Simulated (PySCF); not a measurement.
## Electronic structure of C$_{3}$H$_{11}$AsCuN (SMILES C[As](C)(C)->[Cu][NH2]) in real space

Input file:

```
{"job": {"kind": "uv", "xc": "CAM-B3LYP", "basis": "def2-SVPD", "ip": false, "nstates": 15}, "charge": 0, "multiplicity": 1}
Cu    -0.012681    -0.073587    -2.072773
As     0.010412    -0.039309     0.201833
C      0.715975     1.562064     1.048526
C     -1.712526    -0.192348     1.087485
C      1.023752    -1.414972     1.131948
H      0.668735     1.481540     2.144275
H      0.132169     2.432362     0.716747
H      1.759521     1.705845     0.735488
H     -2.361896     0.631592     0.760086
H     -2.185327    -1.141446     0.798759
H     -1.596975    -0.156752     2.180563
H      0.631561    -2.402773     0.851934
H      2.077597    -1.358928     0.824306
H      0.951300    -1.284799     2.221595
N     -0.038393    -0.213532    -3.897459
H      0.761618     0.235249    -4.347295
H     -0.853382     0.229195    -4.325759
```

Launched as:

```sh
OMP_NUM_THREADS=1 python probes_run.py task.json out
```

Geometry: PBE0-D3(BJ)/def2-SVP.

Level of theory: CAM-B3LYP/def2-SVPD, SCF density, gas phase in PySCF.

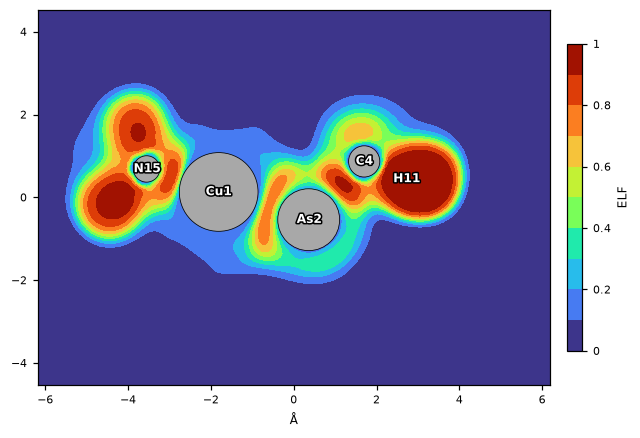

Figure 1. Electron localisation function on the plane of atoms As2, C4 and H11. Grey discs cover the atomic cores.

> Interpret the plot.

- The plane passes through Cu, As, C, H and N nuclei.
- Cu–N (1.83 Å): the ELF peaks at about 0.90 in the valence shell of N, 0.6 Å from its nucleus, and is about 0.20 at the midpoint.
- C–As (1.94 Å): the ELF peaks at about 0.95 between the atoms: localised, covalent bonding.
- Cu–As (2.27 Å): the ELF peaks at about 0.75 between the atoms.
- C–H (1.10 Å): the ELF climbs to about 1 towards the hydrogen, as it does in any bond to H (a covalent bond by its length).

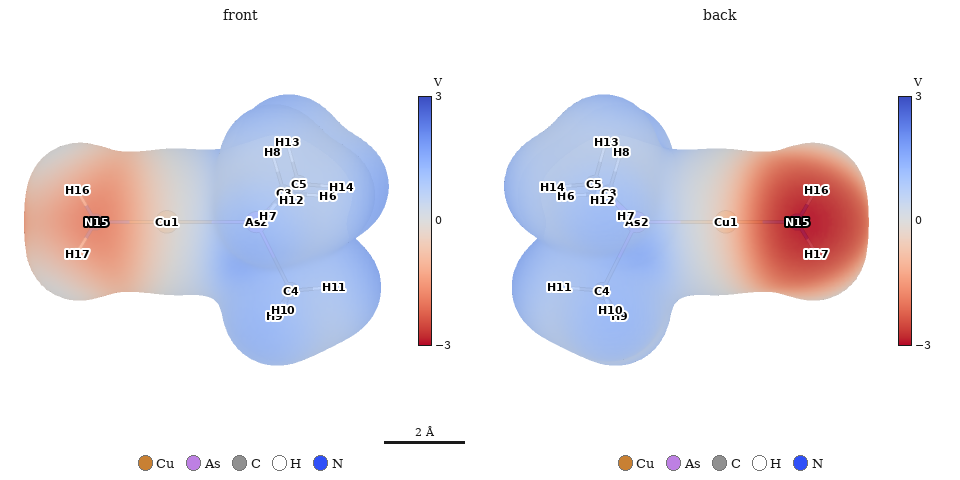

Figure 2. The electrostatic potential painted on the density surface at 0.002 e/bohr³, seen from the front and from behind; red is negative and blue positive.

> Which sites attract a positive test charge, and which a negative one?

A positive charge is drawn to the negative regions and a negative charge to the positive ones. The most negative region (about −2.9 V, or −67 kcal/mol for a unit charge) lies over N15, the most positive (about +1.4 V, or +32 kcal/mol for a unit charge) over As2, H6, H11 and H14. N15 is a likely acceptor of a hydrogen bond.

> How polar is the molecule by this calculation?

Its dipole moment is 6.87 D.

The TDDFT CAM-B3LYP/def2-SVPD run behind this (17 atoms in its input) needed 1.9 min of wall time on one thread of Arm Neoverse V2, with a peak memory of 1.4 GiB. The host was shared with other jobs.
